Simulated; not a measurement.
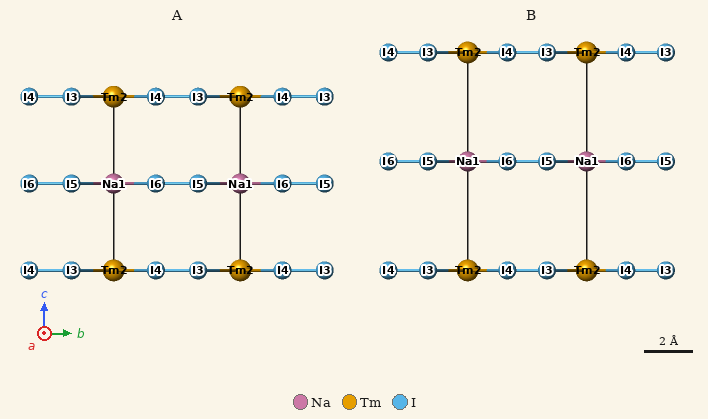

Two geometries of solid NaTmI4 (a generated structure, set up in P6/mmm) (coarse preliminary run), drawn at one scale. One is the start of a relaxation, the other its converged end. A ball-and-stick model of the cell of the calculation, seen along the a axis.

The calculation used DFT PBE, scalar-relativistic, plane waves, PAW; 4f electrons in the core of a trivalent norm-conserving potential. Settings: plane-wave cutoff 690 eV; k-point mesh 3 × 3 × 4; occupations gaussian; smearing width 0.1 eV; no spin polarisation; cell and atoms relaxed; force threshold 0.04 eV/Å; at most 70 steps.

Which geometry has the lower energy?

Answer. Structure B is the relaxed one. The atoms keep their places relative to the cell (all moves are under 0.005 Å). The volume changes by +10.7 %, with a = b 6.207 → 5.831 Å (−6.0 %), c 7.376 → 9.253 Å (+25.4 %). Among the contacts that change: Na1–I5 3.583 → 3.367 Å, Tm2–I3 3.583 → 3.367 Å. The space group stays P6/mmm (No. 191). Over 6 accepted moves (8 points after the start) the energy falls by 1.123 eV per cell of the calculation. All forces vanish by symmetry, so only the cell relaxes. The pressure goes from −1.48 to 0.01 GPa. At 2 points the geometry stayed and the basis and grid were re-selected for the new cell (energy shift of 42.8 meV per cell of the calculation at most each time). The run took 5.2 min on 1 thread of Intel(R) Xeon(R) Processor @ 2.50GHz (Skylake/Cascade Lake), with other jobs on the host, peak memory 0.72 GiB.

Limits of the set-up: layers or molecules are held without a dispersion correction, so their spacing is unreliable.
